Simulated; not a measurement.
FH3N2SZn

The calculation's input:

```
crystal:
  periodic: [false, false, false]
  atoms:
    - {symbol: F, position_ang: [-0.044520, -1.358074, 1.536277]}
    - {symbol: N, position_ang: [-0.287347, 1.464870, -0.514361]}
    - {symbol: N, position_ang: [-1.450387, 1.572214, -1.320688]}
    - {symbol: S, position_ang: [-2.754183, 0.621042, -0.557049]}
    - {symbol: Zn, position_ang: [-1.056101, -0.332849, 0.523960]}
    - {symbol: H, position_ang: [-0.194543, 2.221551, 0.172461]}
    - {symbol: H, position_ang: [0.544288, 1.471166, -1.108100]}
    - {symbol: H, position_ang: [-1.762429, 2.543615, -1.357877]}
basis:
  gaussian: {orbitals: def2-TZVPD}
hamiltonian: {xc: pbe0}
output: {forces: true, orbitals: {seedname: orbitals}}
```

Run with:

```sh
dft run input.yaml --threads 2 --pin off --max-ram 4350MiB --events-out events.jsonl --progress --plain --runs-dir runs
```

Geometry: PBE0-D3(BJ)/def2-SVP.

These are results of isolated molecule in a Gaussian basis; Kohn-Sham density functional theory, functional PBE0, not measurements.

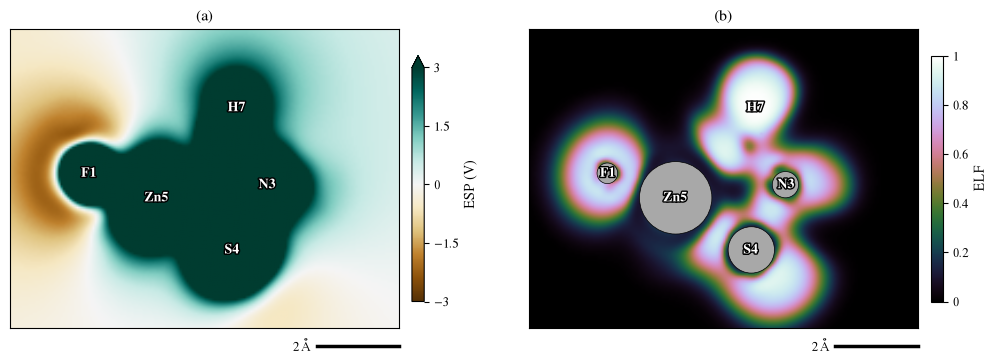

Figure 1. (a) electrostatic potential; (b) ELF on the plane of atoms N3, S4 and Zn5. Grey discs cover the atomic cores in the ELF map.

### What do the fields say about this system?

The plane passes through F, N, S, Zn and H nuclei. Zn–F (1.76 Å): the ELF peaks at about 0.80 in the valence shell of F, 0.5 Å from its nucleus, and is about 0.15 at the midpoint. S–N (1.79 Å): the ELF peaks at about 0.85 between the atoms (localised, covalent bonding). Zn–S (2.23 Å): the ELF peaks at about 0.85 in the valence shell of S, 0.9 Å from its nucleus, and is about 0.60 at the midpoint. The ELF also peaks beside S4 and F1, away from the bonds: lone-pair regions. In this plane, outside the dense part of the molecule, the potential is most negative (−2.3 V) near F1.

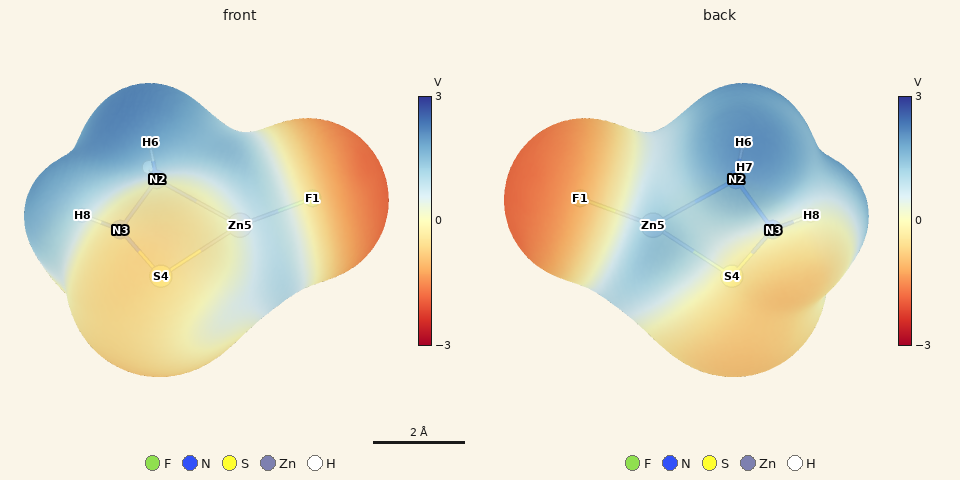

Figure 2. The electrostatic potential painted on the density surface at 0.001 e/bohr³, seen from the front and from behind; the colour scale runs from red (negative) to blue (positive).

### Where is the surface potential most negative and most positive?

The most negative region (about −1.8 V) lies over F1, the most positive (about +2.2 V) over H6.

### What dipole moment does the calculation give?

Its dipole moment is 4.76 D.

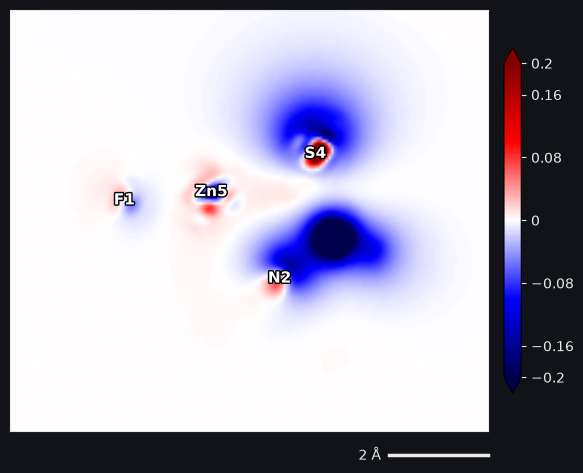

Figure 3. The HOMO on the plane of atoms F1, Zn5 and N2 (values in Å⁻³ᐟ²; the overall sign is arbitrary).

### What is the character of this orbital?

It lies mainly on S4 (about 65 %), N3 (about 20 %) and Zn5 (about 5 %). Its energy is −6.32 eV.

Run time: the run behind this (8 atoms in its input) took 12 s of wall time on 2 threads of Arm Neoverse V1. The host was shared with other jobs. The program was a development build.
